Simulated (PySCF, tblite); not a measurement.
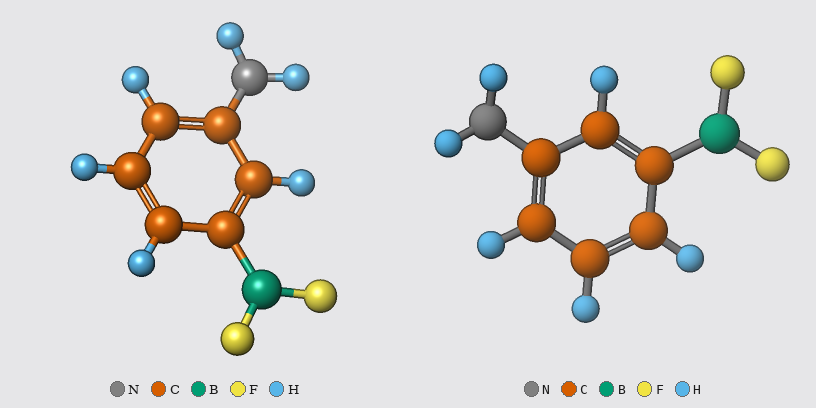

Both panels show the same species.

The geometry was computed by an optimisation with GFN2-xTB. A GFN2-xTB frequency run at this geometry shows a minimum.

Description:

Formula C6H6BF2N. As SMILES it reads `Nc1cccc(B(F)F)c1`. Independent rings (smallest set): 1 of 6 members, 1 of them aromatic. The point group is C1. Coordination, clear cases only: 6 C trigonal planar; 1 B trigonal planar.

More results for the same structure follow; atom numbers are the same in all pictures, views and colours differ.

## Shape

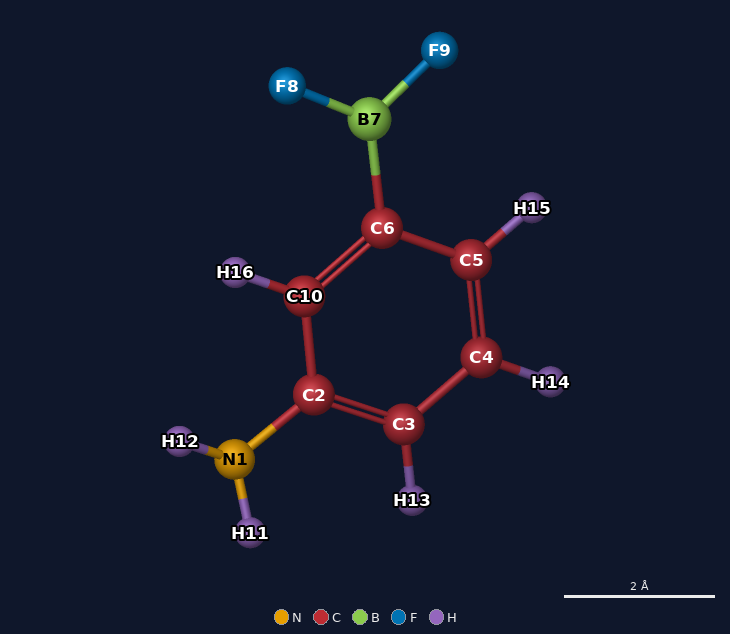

Numbered structure. A GFN2-xTB frequency run at this geometry shows a minimum.

Estimate the angles N1–C2–C3, N1–C2–C10, C2–C3–H13, C2–C10–C6, C2–C10–H16, C3–C4–C5, C4–C3–H13, C4–C5–C6, C4–C5–H15, C6–C10–H16, B7–C6–C10, F8–B7–F9.

| angle | degrees |
| --- | --- |
| N1–C2–C3 | 120.7 |
| N1–C2–C10 | 120.6 |
| C2–C3–H13 | 119.3 |
| C2–C10–C6 | 121.4 |
| C2–C10–H16 | 119.4 |
| C3–C4–C5 | 120.6 |
| C4–C3–H13 | 120.2 |
| C4–C5–C6 | 120.3 |
| C4–C5–H15 | 120.5 |
| C6–C10–H16 | 119.2 |
| B7–C6–C10 | 120.5 |
| F8–B7–F9 | 113.5 |

## Charges

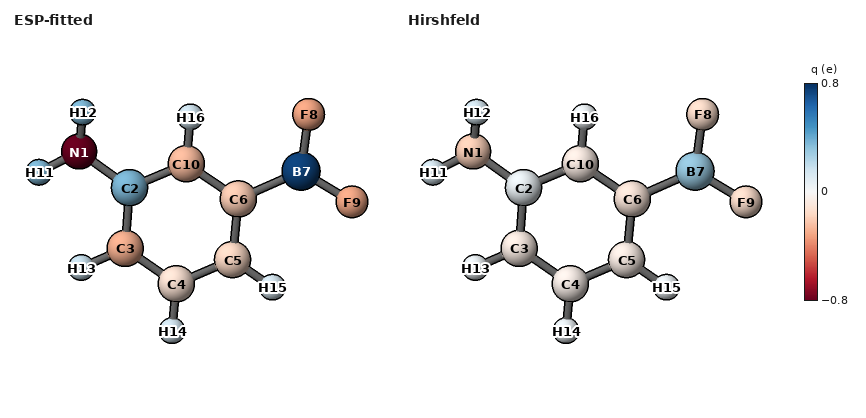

Atomic charges of one calculation by 2 schemes, on one colour scale. A GFN2-xTB frequency run at this geometry shows a minimum. Method: PBE0/pcSseg-1 (PySCF 2.14.0).

Which scheme gives the most polar picture (largest mean size of the charges)?

The ESP-fitted charges are the largest in size here.

On which atom do the schemes disagree most?

On N1 (from −0.79 to −0.19 e).

List the charges (e), one line for each set of equivalent atoms.

| atom | ESP-fitted | Hirshfeld |
| --- | --- | --- |
| N1 | −0.79 | −0.19 |
| C2 | 0.36 | 0.05 |
| C3 | −0.28 | −0.06 |
| C4 | −0.12 | −0.05 |
| C5 | −0.16 | −0.06 |
| C6 | −0.21 | −0.09 |
| B7 | 0.74 | 0.30 |
| F8 | −0.31 | −0.14 |
| F9 | −0.30 | −0.14 |
| C10 | −0.25 | −0.07 |
| H11 | 0.35 | 0.13 |
| H12 | 0.36 | 0.13 |
| H13 | 0.18 | 0.05 |
| H14 | 0.15 | 0.05 |
| H15 | 0.13 | 0.04 |
| H16 | 0.16 | 0.04 |

## NMR shielding

The questions are on isotropic NMR shieldings of the C atoms. A GFN2-xTB frequency run at this geometry shows a minimum. Method: GIAO PBE0/pcSseg-1 NMR shielding, non-relativistic, gas phase (PySCF 2.14.0).

Which C atom is the most shielded (lowest chemical shift)?

C3 (64.4 ppm).

Which C atom is the least shielded (highest chemical shift)?

C2 (35.4 ppm).

How wide is the range of C shifts?

29.0 ppm.

Give the isotropic NMR shieldings of the C atoms atom by atom.

```json
{"atom": "C2", "σ (ppm)": "35.4"}
{"atom": "C3", "σ (ppm)": "64.4"}
{"atom": "C4", "σ (ppm)": "52.3"}
{"atom": "C5", "σ (ppm)": "55.7"}
{"atom": "C6", "σ (ppm)": "56.3"}
{"atom": "C10", "σ (ppm)": "61.5"}
```

## Bond orders

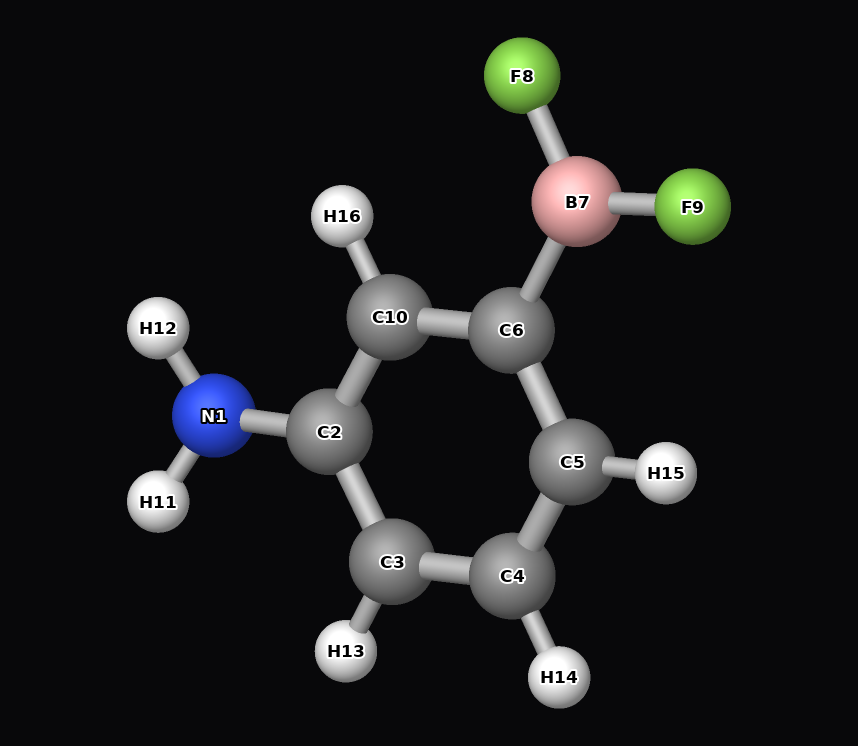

The thickness of each stick grows with its Mayer bond order. A GFN2-xTB frequency run at this geometry shows a minimum. Method: PBE0/pcSseg-1 (PySCF 2.14.0).

Which bond between heavy atoms has the lowest Mayer bond order?

C6–B7, 0.95, at 1.549 Å.

List the Mayer bond orders of N1–C2, C2–C3, C2–C10, C3–C4, C4–C5, C5–C6, C6–B7, C6–C10, B7–F8, B7–F9 (bonds between heavy atoms, one of each equivalent set).

```csv
bond,Mayer order,length (Å)
N1–C2,1.17,1.376
C2–C3,1.33,1.398
C2–C10,1.34,1.393
C3–C4,1.47,1.382
C4–C5,1.44,1.382
C5–C6,1.40,1.400
C6–B7,0.95,1.549
C6–C10,1.43,1.396
B7–F8,1.11,1.324
B7–F9,1.12,1.322
```

## Ring current

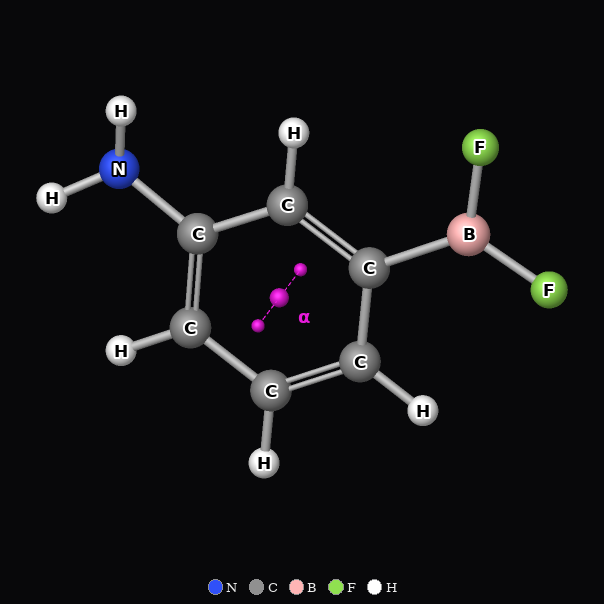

The small points mark where nucleus-independent chemical shifts (NICS) were computed: at the centre of each lettered ring and 1 Å above and below it. A GFN2-xTB frequency run at this geometry shows a minimum. Level of theory: GIAO PBE0/pcSseg-1 NMR shielding, non-relativistic, gas phase (PySCF 2.14.0).

Give NICS(0), NICS(1) and the out-of-plane component NICS(1)zz for each ring (means of the two sides).

```csv
ring,members,NICS(0),NICS(1),NICS(1)zz
α,C6,−7.9,−10.3,−24.9
```

Values in ppm.

What do the values say about the ring currents?

Ring α: diatropic, as in an aromatic ring. NICS is one index among several.

The geometry is semi-empirical. Around B such bond lengths and angles can be off by a tenth of an ångström or more and by several degrees, and values that hang on the shape move with them.

Wall time with 16 atoms in the input: PBE0/pcSseg-1 NMR shielding in PySCF, 97 s, on one thread of Intel Xeon at 2.5 GHz. The times give a sense of scale. The hosts were shared, so the times are rough.
